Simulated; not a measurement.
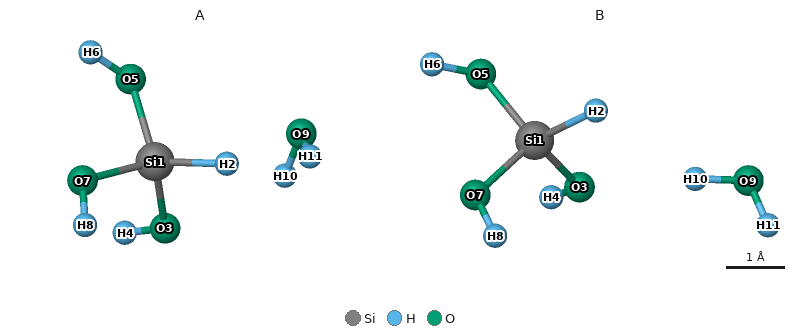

Two geometries of SiH₆O₄, drawn at one scale. One is the start of a relaxation, the other its converged end. A ball-and-stick model, seen at a tilt.

All numbers below come from an electronic-structure code, RHF/6-31G*. Settings: no spin polarisation; force threshold 0.03 eV/Å; at most 50 steps.

Which of the two is the end point?

Structure B is the relaxed one. The run was meant to prepare an end point of a later path (reaction) calculation, from a guessed geometry; whether the relaxed structure still is that end point isn't judged here. After 29 accepted moves (31 points after the start) the energy has fallen by 6.40 kcal/mol. Largest force component: 1.1 eV/Å at the start, 0.018 eV/Å at the end. The line search rejected the trial steps at points 7, 18 of the run, counted from 0. The forces were under the threshold at step 19 (counted from 0), but the run went on from there. The largest move after the best rigid fit is that of H11, 1.78 Å. By element the largest moves are H 1.78 Å, O 1.22 Å, Si 0.54 Å. Among the contacts that change: O9–H11 0.969 → 0.947 Å. Among the angles between lasting bonds that change: O3–Si1–O5 111.6° → 108.5°, H2–Si1–O5 116.8° → 114.3°, O5–Si1–O7 102.9° → 105.3°.

Limits of the set-up: Hartree-Fock leaves out electron correlation.

The run behind this (11 atoms in its input) took 35 s (wall time) on one thread of Intel Xeon 6975P-C (Granite Rapids), with a peak memory of 0.18 GiB. Launch command: `dft run input.yaml --threads 1 --pin off --max-ram 2048MiB --backend cpu --events-out ev --progress --plain --runs-dir out`. The host was shared, so the time is rough. The program was a development build.
